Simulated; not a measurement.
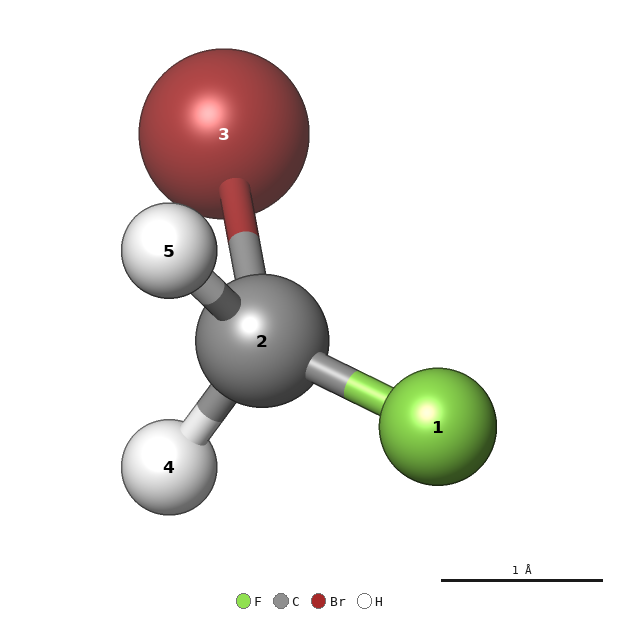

The picture comes from a calculation with the program.

Numbered structure. Geometry: moved along internal coordinates away from the minimum.

List the bonds and their lengths.

```csv
bond,length (Å),order
F1–C2,1.352,single
C2–Br3,1.935,single
C2–H4,1.088,single
C2–H5,1.088,single
```

Time and hardware: the run behind this (5 atoms in its input) took 0.85 s (wall time) on 2 threads (processor not recorded). The program was a development build.
